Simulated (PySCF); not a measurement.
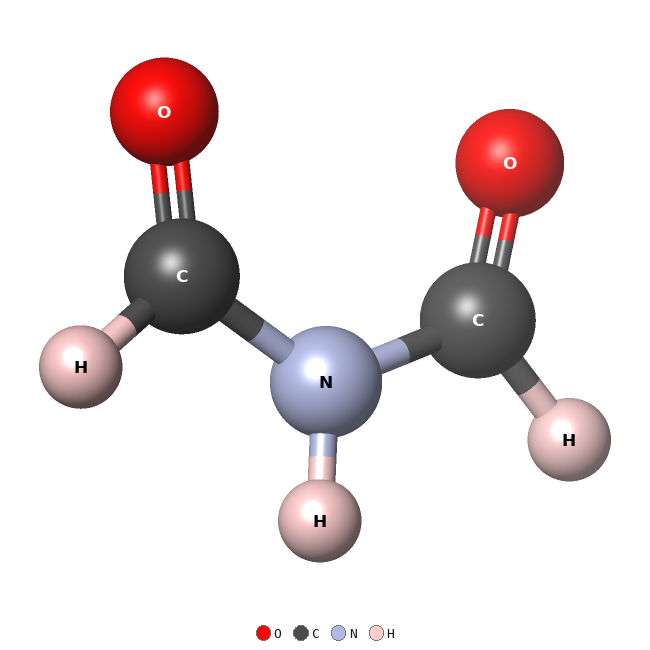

The picture comes from a calculation with PySCF.

Description:

Formula C2H3NO2. Its SMILES string is `O=CNC=O`. It has no ring. Among its groups: amide. The point group is C2v. All atoms lie on one plane. Coordination: 2 C trigonal planar; 1 N trigonal planar.

Timing: the PBE0-D3(BJ)/def2-SVP geometry optimisation behind this (8 atoms in its input) took 7.7 s of wall time on one thread (processor not recorded).
